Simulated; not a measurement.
Molecular dynamics of CH$_{9}$AlOSi$_{2}$ (part 1 of 3)

The run: molecular dynamics of CH$_{9}$AlOSi$_{2}$. Method and program: RKS B3LYP-D4/def2-SVP.

It belongs to a series of runs on one base structure; here: dynamics from the highest image of the converged band.

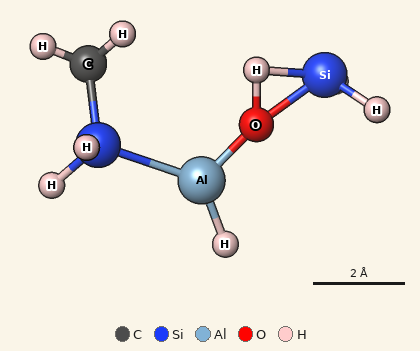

Figure 1. The starting structure (ball-and-stick view, seen at a tilt). Sticks mark near contacts.

## The input
```yaml
crystal:
  periodic: [false, false, false]
  atoms:
    - { symbol: C, position_ang: [-0.643158, 1.921029, 1.182878] }
    - { symbol: Si, position_ang: [0.591414, 0.642921, 1.856016] }
    - { symbol: Al, position_ang: [0.539654, -1.385858, 0.479539] }
    - { symbol: O, position_ang: [0.364065, -1.059187, -1.223046] }
    - { symbol: Si, position_ang: [-0.280054, -1.185701, -2.992126] }
    - { symbol: H, position_ang: [-1.676787, 1.547258, 1.258681] }
    - { symbol: H, position_ang: [-0.579853, 2.864966, 1.747011] }
    - { symbol: H, position_ang: [-0.440685, 2.141228, 0.12251] }
    - { symbol: H, position_ang: [0.285242, 0.341845, 3.290173] }
    - { symbol: H, position_ang: [1.973346, 1.224233, 1.825035] }
    - { symbol: H, position_ang: [0.615162, -2.913501, 0.894903] }
    - { symbol: H, position_ang: [0.597859, -2.227158, -3.635763] }
    - { symbol: H, position_ang: [-1.598597, -1.902568, -2.841679] }
    - { symbol: H, position_ang: [0.239394, -0.038808, -1.935133] }
basis:
  gaussian: { orbitals: def2-SVP }
hamiltonian:
  xc: b3lyp
  dispersion: d4
md:
  timestep: 0.5
  n_steps: 200
  ensemble: nve
  temperature: 300.0
  initial_velocities: maxwell_boltzmann
  seed: 10392
```

Hardware: 2 threads of AMD EPYC (Zen 4), 16 GiB of memory available, shared host.

Command:
```bash
dft run input.yaml --threads 2 --pin off --max-ram 3072MiB --backend cpu --events-out ev --progress --plain --runs-dir out
```

## Output
```
Engine: dft, x86_64-unknown-linux-gnu
Functional definition: B3LYP
  parameter a0 = 0.2
  parameter ax = 0.72
  parameter ac = 0.81
  exchange = (1 - a0 - ax)*slater_x + ax*b88_x + a0*exact_x
  correlation = (1 - ac)*vwn_rpa_c + ac*lyp_c
1315 factors; integrals over basis functions are off by at most 3.4e-4 eV
mean field evaluation 1: about -25564.1928 eV, gradient 6.9e1 eV
mean field evaluation 2: about -25521.5972 eV, gradient 1.5e2 eV
mean field evaluation 4: about -25574.0147 eV, gradient 9.9e0 eV
mean field evaluation 8: about -25574.2613 eV, gradient 3.3e-1 eV
mean field evaluation 16: about -25574.2616 eV, gradient 4.2e-5 eV
mean field -25574.26158108 eV, -939.8367782476 hartree, gradient 4.2e-5 eV, S^2 0.000000; 0 other end points of the search recorded, 0 dependent functions left out
the calculation of the forces begins
reference -25574.26192302 eV, -939.8367908136 hartree; 32, 32 occupied and 95, 95 virtual orbitals, 1315 factors
md step     0: t =     0.00 fs  T =   300.0 K  F+E_penalty+E_count = -25574.73953308 eV  E_kin = 0.465336 eV  conserved = -25574.27419708 eV  (26 SCF iters)
these checks for a lower state are left out or cut short: starts, cluster_reference, orbital_swaps, neighbouring_geometries, increment
1315 factors; integrals over basis functions are off by at most 3.5e-4 eV
mean field -25574.25715479 eV, -939.8366155845 hartree, gradient 6.4e-5 eV, S^2 0.000000; 0 other end points of the search recorded, 0 dependent functions left out
the calculation of the forces begins
reference -25574.25749667 eV, -939.8366281484 hartree; 32, 32 occupied and 95, 95 virtual orbitals, 1315 factors
md step     1: t =     0.50 fs  T =   296.9 K  F+E_penalty+E_count = -25574.73466706 eV  E_kin = 0.460527 eV  conserved = -25574.27413986 eV  (26 SCF iters, 3 dispersion substeps)
[... from here on the SCF iterations and repeated set-up lines of each step are left out, up to the last step ...]
md step     2: t =     1.00 fs  T =   288.7 K  F+E_penalty+E_count = -25574.72179891 eV  E_kin = 0.447824 eV  conserved = -25574.27397517 eV  (26 SCF iters, 3 dispersion substeps)
md step     3: t =     1.50 fs  T =   277.1 K  F+E_penalty+E_count = -25574.70351054 eV  E_kin = 0.429761 eV  conserved = -25574.27374952 eV  (26 SCF iters, 3 dispersion substeps)
md step     4: t =     2.00 fs  T =   264.2 K  F+E_penalty+E_count = -25574.68332202 eV  E_kin = 0.409790 eV  conserved = -25574.27353236 eV  (26 SCF iters, 3 dispersion substeps)
md step     5: t =     2.50 fs  T =   252.2 K  F+E_penalty+E_count = -25574.66463434 eV  E_kin = 0.391248 eV  conserved = -25574.27338606 eV  (25 SCF iters, 3 dispersion substeps)
md step     6: t =     3.00 fs  T =   242.7 K  F+E_penalty+E_count = -25574.64975699 eV  E_kin = 0.376414 eV  conserved = -25574.27334266 eV  (26 SCF iters, 3 dispersion substeps)
md step     7: t =     3.50 fs  T =   236.0 K  F+E_penalty+E_count = -25574.63940698 eV  E_kin = 0.366015 eV  conserved = -25574.27339175 eV  (26 SCF iters, 3 dispersion substeps)
md step     8: t =     4.00 fs  T =   231.7 K  F+E_penalty+E_count = -25574.63286433 eV  E_kin = 0.359376 eV  conserved = -25574.27348824 eV  (26 SCF iters, 3 dispersion substeps)
md step     9: t =     4.50 fs  T =   228.9 K  F+E_penalty+E_count = -25574.62865773 eV  E_kin = 0.355081 eV  conserved = -25574.27357649 eV  (26 SCF iters, 3 dispersion substeps)
md step    10: t =     5.00 fs  T =   226.8 K  F+E_penalty+E_count = -25574.62542953 eV  E_kin = 0.351817 eV  conserved = -25574.27361265 eV  (26 SCF iters, 3 dispersion substeps)
md step    11: t =     5.50 fs  T =   225.0 K  F+E_penalty+E_count = -25574.62262895 eV  E_kin = 0.349051 eV  conserved = -25574.27357782 eV  (26 SCF iters, 3 dispersion substeps)
md step    12: t =     6.00 fs  T =   223.9 K  F+E_penalty+E_count = -25574.62082888 eV  E_kin = 0.347350 eV  conserved = -25574.27347858 eV  (26 SCF iters, 3 dispersion substeps)
md step    13: t =     6.50 fs  T =   224.5 K  F+E_penalty+E_count = -25574.62164233 eV  E_kin = 0.348304 eV  conserved = -25574.27333877 eV  (26 SCF iters, 3 dispersion substeps)
md step    14: t =     7.00 fs  T =   228.3 K  F+E_penalty+E_count = -25574.62733270 eV  E_kin = 0.354136 eV  conserved = -25574.27319661 eV  (26 SCF iters, 3 dispersion substeps)
md step    15: t =     7.50 fs  T =   236.7 K  F+E_penalty+E_count = -25574.64021958 eV  E_kin = 0.367126 eV  conserved = -25574.27309332 eV  (26 SCF iters, 3 dispersion substeps)
md step    16: t =     8.00 fs  T =   250.8 K  F+E_penalty+E_count = -25574.66201398 eV  E_kin = 0.388947 eV  conserved = -25574.27306688 eV  (26 SCF iters, 3 dispersion substeps)
md step    17: t =     8.50 fs  T =   270.8 K  F+E_penalty+E_count = -25574.69320829 eV  E_kin = 0.420064 eV  conserved = -25574.27314440 eV  (26 SCF iters, 3 dispersion substeps)
md step    18: t =     9.00 fs  T =   296.1 K  F+E_penalty+E_count = -25574.73267329 eV  E_kin = 0.459343 eV  conserved = -25574.27333008 eV  (26 SCF iters, 3 dispersion substeps)
md step    19: t =     9.50 fs  T =   324.9 K  F+E_penalty+E_count = -25574.77763220 eV  E_kin = 0.504032 eV  conserved = -25574.27360063 eV  (26 SCF iters, 3 dispersion substeps)
md step    20: t =    10.00 fs  T =   354.7 K  F+E_penalty+E_count = -25574.82411085 eV  E_kin = 0.550211 eV  conserved = -25574.27389941 eV  (26 SCF iters, 3 dispersion substeps)
md step    21: t =    10.50 fs  T =   382.8 K  F+E_penalty+E_count = -25574.86787267 eV  E_kin = 0.593731 eV  conserved = -25574.27414131 eV  (26 SCF iters, 3 dispersion substeps)
md step    22: t =    11.00 fs  T =   407.1 K  F+E_penalty+E_count = -25574.90569628 eV  E_kin = 0.631461 eV  conserved = -25574.27423533 eV  (26 SCF iters, 3 dispersion substeps)
md step    23: t =    11.50 fs  T =   427.1 K  F+E_penalty+E_count = -25574.93663852 eV  E_kin = 0.662507 eV  conserved = -25574.27413167 eV  (26 SCF iters, 3 dispersion substeps)
md step    24: t =    12.00 fs  T =   444.0 K  F+E_penalty+E_count = -25574.96261929 eV  E_kin = 0.688739 eV  conserved = -25574.27388071 eV  (26 SCF iters, 3 dispersion substeps)
md step    25: t =    12.50 fs  T =   460.3 K  F+E_penalty+E_count = -25574.98756129 eV  E_kin = 0.713916 eV  conserved = -25574.27364512 eV  (26 SCF iters, 3 dispersion substeps)
md step    26: t =    13.00 fs  T =   478.0 K  F+E_penalty+E_count = -25575.01500215 eV  E_kin = 0.741390 eV  conserved = -25574.27361233 eV  (26 SCF iters, 3 dispersion substeps)
md step    27: t =    13.50 fs  T =   497.5 K  F+E_penalty+E_count = -25575.04546287 eV  E_kin = 0.771613 eV  conserved = -25574.27384950 eV  (26 SCF iters, 3 dispersion substeps)
md step    28: t =    14.00 fs  T =   516.6 K  F+E_penalty+E_count = -25575.07556961 eV  E_kin = 0.801328 eV  conserved = -25574.27424180 eV  (26 SCF iters, 3 dispersion substeps)
md step    29: t =    14.50 fs  T =   532.0 K  F+E_penalty+E_count = -25575.09975762 eV  E_kin = 0.825177 eV  conserved = -25574.27458040 eV  (26 SCF iters, 3 dispersion substeps)
md step    30: t =    15.00 fs  T =   540.6 K  F+E_penalty+E_count = -25575.11331406 eV  E_kin = 0.838605 eV  conserved = -25574.27470950 eV  (26 SCF iters, 3 dispersion substeps)
md step    31: t =    15.50 fs  T =   541.6 K  F+E_penalty+E_count = -25575.11469632 eV  E_kin = 0.840101 eV  conserved = -25574.27459485 eV  (26 SCF iters, 3 dispersion substeps)
md step    32: t =    16.00 fs  T =   536.2 K  F+E_penalty+E_count = -25575.10605923 eV  E_kin = 0.831755 eV  conserved = -25574.27430376 eV  (26 SCF iters, 3 dispersion substeps)
md step    33: t =    16.50 fs  T =   527.6 K  F+E_penalty+E_count = -25575.09225104 eV  E_kin = 0.818306 eV  conserved = -25574.27394508 eV  (26 SCF iters, 3 dispersion substeps)
md step    34: t =    17.00 fs  T =   519.3 K  F+E_penalty+E_count = -25575.07912350 eV  E_kin = 0.805498 eV  conserved = -25574.27362551 eV  (26 SCF iters, 3 dispersion substeps)
md step    35: t =    17.50 fs  T =   514.7 K  F+E_penalty+E_count = -25575.07184055 eV  E_kin = 0.798412 eV  conserved = -25574.27342839 eV  (26 SCF iters, 3 dispersion substeps)
md step    36: t =    18.00 fs  T =   515.8 K  F+E_penalty+E_count = -25575.07354428 eV  E_kin = 0.800140 eV  conserved = -25574.27340383 eV  (26 SCF iters, 3 dispersion substeps)
md step    37: t =    18.50 fs  T =   522.8 K  F+E_penalty+E_count = -25575.08455748 eV  E_kin = 0.810997 eV  conserved = -25574.27356092 eV  (26 SCF iters, 3 dispersion substeps)
md step    38: t =    19.00 fs  T =   534.1 K  F+E_penalty+E_count = -25575.10228748 eV  E_kin = 0.828434 eV  conserved = -25574.27385322 eV  (26 SCF iters, 3 dispersion substeps)
md step    39: t =    19.50 fs  T =   546.6 K  F+E_penalty+E_count = -25575.12203642 eV  E_kin = 0.847865 eV  conserved = -25574.27417108 eV  (26 SCF iters, 3 dispersion substeps)
md step    40: t =    20.00 fs  T =   557.3 K  F+E_penalty+E_count = -25575.13877919 eV  E_kin = 0.864415 eV  conserved = -25574.27436435 eV  (26 SCF iters, 3 dispersion substeps)
md step    41: t =    20.50 fs  T =   564.2 K  F+E_penalty+E_count = -25575.14948828 eV  E_kin = 0.875172 eV  conserved = -25574.27431629 eV  (25 SCF iters, 3 dispersion substeps)
md step    42: t =    21.00 fs  T =   567.9 K  F+E_penalty+E_count = -25575.15485460 eV  E_kin = 0.880812 eV  conserved = -25574.27404293 eV  (25 SCF iters, 3 dispersion substeps)
md step    43: t =    21.50 fs  T =   570.7 K  F+E_penalty+E_count = -25575.15895622 eV  E_kin = 0.885226 eV  conserved = -25574.27373017 eV  (25 SCF iters, 3 dispersion substeps)
md step    44: t =    22.00 fs  T =   575.6 K  F+E_penalty+E_count = -25575.16646456 eV  E_kin = 0.892850 eV  conserved = -25574.27361464 eV  (25 SCF iters, 3 dispersion substeps)
md step    45: t =    22.50 fs  T =   583.7 K  F+E_penalty+E_count = -25575.17918200 eV  E_kin = 0.905400 eV  conserved = -25574.27378202 eV  (25 SCF iters, 3 dispersion substeps)
md step    46: t =    23.00 fs  T =   593.6 K  F+E_penalty+E_count = -25575.19477554 eV  E_kin = 0.920677 eV  conserved = -25574.27409815 eV  (24 SCF iters, 3 dispersion substeps)
md step    47: t =    23.50 fs  T =   602.4 K  F+E_penalty+E_count = -25575.20868426 eV  E_kin = 0.934334 eV  conserved = -25574.27435011 eV  (25 SCF iters, 3 dispersion substeps)
md step    48: t =    24.00 fs  T =   607.8 K  F+E_penalty+E_count = -25575.21723820 eV  E_kin = 0.942815 eV  conserved = -25574.27442295 eV  (25 SCF iters, 3 dispersion substeps)
md step    49: t =    24.50 fs  T =   609.3 K  F+E_penalty+E_count = -25575.21943749 eV  E_kin = 0.945098 eV  conserved = -25574.27433931 eV  (25 SCF iters, 3 dispersion substeps)
md step    50: t =    25.00 fs  T =   607.6 K  F+E_penalty+E_count = -25575.21669421 eV  E_kin = 0.942507 eV  conserved = -25574.27418768 eV  (25 SCF iters, 3 dispersion substeps)
md step    51: t =    25.50 fs  T =   604.4 K  F+E_penalty+E_count = -25575.21152064 eV  E_kin = 0.937477 eV  conserved = -25574.27404383 eV  (24 SCF iters, 3 dispersion substeps)
md step    52: t =    26.00 fs  T =   601.1 K  F+E_penalty+E_count = -25575.20631956 eV  E_kin = 0.932374 eV  conserved = -25574.27394579 eV  (24 SCF iters, 3 dispersion substeps)
md step    53: t =    26.50 fs  T =   598.8 K  F+E_penalty+E_count = -25575.20271478 eV  E_kin = 0.928809 eV  conserved = -25574.27390613 eV  (24 SCF iters, 3 dispersion substeps)
md step    54: t =    27.00 fs  T =   597.9 K  F+E_penalty+E_count = -25575.20129119 eV  E_kin = 0.927362 eV  conserved = -25574.27392930 eV  (25 SCF iters, 3 dispersion substeps)
md step    55: t =    27.50 fs  T =   598.0 K  F+E_penalty+E_count = -25575.20151283 eV  E_kin = 0.927500 eV  conserved = -25574.27401286 eV  (25 SCF iters, 3 dispersion substeps)
md step    56: t =    28.00 fs  T =   598.1 K  F+E_penalty+E_count = -25575.20179094 eV  E_kin = 0.927657 eV  conserved = -25574.27413424 eV  (25 SCF iters, 3 dispersion substeps)
md step    57: t =    28.50 fs  T =   596.8 K  F+E_penalty+E_count = -25575.19988559 eV  E_kin = 0.925650 eV  conserved = -25574.27423568 eV  (25 SCF iters, 3 dispersion substeps)
md step    58: t =    29.00 fs  T =   592.9 K  F+E_penalty+E_count = -25575.19384162 eV  E_kin = 0.919613 eV  conserved = -25574.27422851 eV  (25 SCF iters, 3 dispersion substeps)
md step    59: t =    29.50 fs  T =   586.2 K  F+E_penalty+E_count = -25575.18333676 eV  E_kin = 0.909293 eV  conserved = -25574.27404369 eV  (25 SCF iters, 3 dispersion substeps)
md step    60: t =    30.00 fs  T =   578.3 K  F+E_penalty+E_count = -25575.17067132 eV  E_kin = 0.896953 eV  conserved = -25574.27371841 eV  (25 SCF iters, 3 dispersion substeps)
md step    61: t =    30.50 fs  T =   571.7 K  F+E_penalty+E_count = -25575.16018199 eV  E_kin = 0.886749 eV  conserved = -25574.27343333 eV  (26 SCF iters, 3 dispersion substeps)
md step    62: t =    31.00 fs  T =   568.7 K  F+E_penalty+E_count = -25575.15561053 eV  E_kin = 0.882199 eV  conserved = -25574.27341174 eV  (24 SCF iters, 3 dispersion substeps)
md step    63: t =    31.50 fs  T =   569.4 K  F+E_penalty+E_count = -25575.15697330 eV  E_kin = 0.883260 eV  conserved = -25574.27371316 eV  (24 SCF iters, 3 dispersion substeps)
md step    64: t =    32.00 fs  T =   571.0 K  F+E_penalty+E_count = -25575.15979176 eV  E_kin = 0.885644 eV  conserved = -25574.27414745 eV  (24 SCF iters, 3 dispersion substeps)
md step    65: t =    32.50 fs  T =   569.5 K  F+E_penalty+E_count = -25575.15784260 eV  E_kin = 0.883418 eV  conserved = -25574.27442508 eV  (24 SCF iters, 3 dispersion substeps)
md step    66: t =    33.00 fs  T =   562.8 K  F+E_penalty+E_count = -25575.14733461 eV  E_kin = 0.872956 eV  conserved = -25574.27437885 eV  (25 SCF iters, 3 dispersion substeps)
md step    67: t =    33.50 fs  T =   551.4 K  F+E_penalty+E_count = -25575.12935496 eV  E_kin = 0.855306 eV  conserved = -25574.27404927 eV  (25 SCF iters, 3 dispersion substeps)
md step    68: t =    34.00 fs  T =   538.8 K  F+E_penalty+E_count = -25575.10928031 eV  E_kin = 0.835666 eV  conserved = -25574.27361392 eV  (25 SCF iters, 3 dispersion substeps)
md step    69: t =    34.50 fs  T =   529.2 K  F+E_penalty+E_count = -25575.09408781 eV  E_kin = 0.820817 eV  conserved = -25574.27327096 eV  (24 SCF iters, 3 dispersion substeps)
md step    70: t =    35.00 fs  T =   526.1 K  F+E_penalty+E_count = -25575.08927792 eV  E_kin = 0.816120 eV  conserved = -25574.27315787 eV  (25 SCF iters, 3 dispersion substeps)
md step    71: t =    35.50 fs  T =   530.8 K  F+E_penalty+E_count = -25575.09669437 eV  E_kin = 0.823376 eV  conserved = -25574.27331864 eV  (25 SCF iters, 3 dispersion substeps)
md step    72: t =    36.00 fs  T =   541.6 K  F+E_penalty+E_count = -25575.11379587 eV  E_kin = 0.840087 eV  conserved = -25574.27370868 eV  (25 SCF iters, 3 dispersion substeps)
md step    73: t =    36.50 fs  T =   554.5 K  F+E_penalty+E_count = -25575.13436554 eV  E_kin = 0.860154 eV  conserved = -25574.27421130 eV  (25 SCF iters, 3 dispersion substeps)
md step    74: t =    37.00 fs  T =   564.6 K  F+E_penalty+E_count = -25575.15039000 eV  E_kin = 0.875730 eV  conserved = -25574.27466039 eV  (25 SCF iters, 3 dispersion substeps)
md step    75: t =    37.50 fs  T =   567.3 K  F+E_penalty+E_count = -25575.15474199 eV  E_kin = 0.879873 eV  conserved = -25574.27486886 eV  (25 SCF iters, 3 dispersion substeps)
md step    76: t =    38.00 fs  T =   560.5 K  F+E_penalty+E_count = -25575.14412128 eV  E_kin = 0.869424 eV  conserved = -25574.27469740 eV  (25 SCF iters, 3 dispersion substeps)
md step    77: t =    38.50 fs  T =   546.0 K  F+E_penalty+E_count = -25575.12114034 eV  E_kin = 0.846977 eV  conserved = -25574.27416339 eV  (25 SCF iters, 3 dispersion substeps)
md step    78: t =    39.00 fs  T =   528.9 K  F+E_penalty+E_count = -25575.09391313 eV  E_kin = 0.820399 eV  conserved = -25574.27351380 eV  (25 SCF iters, 3 dispersion substeps)
md step    79: t =    39.50 fs  T =   515.2 K  F+E_penalty+E_count = -25575.07222614 eV  E_kin = 0.799104 eV  conserved = -25574.27312195 eV  (25 SCF iters, 3 dispersion substeps)
md step    80: t =    40.00 fs  T =   508.5 K  F+E_penalty+E_count = -25575.06200398 eV  E_kin = 0.788799 eV  conserved = -25574.27320477 eV  (25 SCF iters, 3 dispersion substeps)
md step    81: t =    40.50 fs  T =   508.3 K  F+E_penalty+E_count = -25575.06211841 eV  E_kin = 0.788475 eV  conserved = -25574.27364329 eV  (25 SCF iters, 3 dispersion substeps)
md step    82: t =    41.00 fs  T =   510.6 K  F+E_penalty+E_count = -25575.06606742 eV  E_kin = 0.791952 eV  conserved = -25574.27411528 eV  (26 SCF iters, 3 dispersion substeps)
md step    83: t =    41.50 fs  T =   510.8 K  F+E_penalty+E_count = -25575.06670110 eV  E_kin = 0.792333 eV  conserved = -25574.27436808 eV  (25 SCF iters, 3 dispersion substeps)
md step    84: t =    42.00 fs  T =   506.6 K  F+E_penalty+E_count = -25575.06009062 eV  E_kin = 0.785744 eV  conserved = -25574.27434708 eV  (25 SCF iters, 3 dispersion substeps)
md step    85: t =    42.50 fs  T =   498.0 K  F+E_penalty+E_count = -25575.04653470 eV  E_kin = 0.772399 eV  conserved = -25574.27413615 eV  (25 SCF iters, 3 dispersion substeps)
md step    86: t =    43.00 fs  T =   487.1 K  F+E_penalty+E_count = -25575.02938580 eV  E_kin = 0.755532 eV  conserved = -25574.27385345 eV  (25 SCF iters, 3 dispersion substeps)
md step    87: t =    43.50 fs  T =   476.8 K  F+E_penalty+E_count = -25575.01320719 eV  E_kin = 0.739611 eV  conserved = -25574.27359609 eV  (25 SCF iters, 3 dispersion substeps)
md step    88: t =    44.00 fs  T =   469.8 K  F+E_penalty+E_count = -25575.00216109 eV  E_kin = 0.728725 eV  conserved = -25574.27343579 eV  (25 SCF iters, 3 dispersion substeps)
md step    89: t =    44.50 fs  T =   467.6 K  F+E_penalty+E_count = -25574.99879735 eV  E_kin = 0.725373 eV  conserved = -25574.27342444 eV  (25 SCF iters, 3 dispersion substeps)
md step    90: t =    45.00 fs  T =   470.4 K  F+E_penalty+E_count = -25575.00321399 eV  E_kin = 0.729630 eV  conserved = -25574.27358415 eV  (25 SCF iters, 3 dispersion substeps)
md step    91: t =    45.50 fs  T =   476.4 K  F+E_penalty+E_count = -25575.01277325 eV  E_kin = 0.738899 eV  conserved = -25574.27387441 eV  (25 SCF iters, 3 dispersion substeps)
md step    92: t =    46.00 fs  T =   482.6 K  F+E_penalty+E_count = -25575.02281260 eV  E_kin = 0.748638 eV  conserved = -25574.27417471 eV  (25 SCF iters, 3 dispersion substeps)
md step    93: t =    46.50 fs  T =   486.3 K  F+E_penalty+E_count = -25575.02856930 eV  E_kin = 0.754251 eV  conserved = -25574.27431824 eV  (25 SCF iters, 3 dispersion substeps)
md step    94: t =    47.00 fs  T =   485.8 K  F+E_penalty+E_count = -25575.02769715 eV  E_kin = 0.753492 eV  conserved = -25574.27420495 eV  (25 SCF iters, 3 dispersion substeps)
md step    95: t =    47.50 fs  T =   482.1 K  F+E_penalty+E_count = -25575.02169244 eV  E_kin = 0.747776 eV  conserved = -25574.27391608 eV  (26 SCF iters, 3 dispersion substeps)
md step    96: t =    48.00 fs  T =   477.7 K  F+E_penalty+E_count = -25575.01462822 eV  E_kin = 0.740935 eV  conserved = -25574.27369285 eV  (25 SCF iters, 3 dispersion substeps)
md step    97: t =    48.50 fs  T =   474.5 K  F+E_penalty+E_count = -25575.00966345 eV  E_kin = 0.735939 eV  conserved = -25574.27372472 eV  (25 SCF iters, 3 dispersion substeps)
md step    98: t =    49.00 fs  T =   472.2 K  F+E_penalty+E_count = -25575.00632775 eV  E_kin = 0.732364 eV  conserved = -25574.27396375 eV  (25 SCF iters, 3 dispersion substeps)
md step    99: t =    49.50 fs  T =   468.7 K  F+E_penalty+E_count = -25575.00118759 eV  E_kin = 0.727004 eV  conserved = -25574.27418345 eV  (25 SCF iters, 3 dispersion substeps)
md step   100: t =    50.00 fs  T =   462.2 K  F+E_penalty+E_count = -25574.99109163 eV  E_kin = 0.716891 eV  conserved = -25574.27420104 eV  (25 SCF iters, 3 dispersion substeps)
md step   101: t =    50.50 fs  T =   452.5 K  F+E_penalty+E_count = -25574.97586472 eV  E_kin = 0.701855 eV  conserved = -25574.27400999 eV  (25 SCF iters, 3 dispersion substeps)
```

Run time: the B3LYP-D4/def2-SVP dynamics run behind this (14 atoms in its input) took 7.7 min of wall time on 2 threads of AMD EPYC 9R14 (Zen 4). The machine was shared, so the time is rough. The program was a development build.
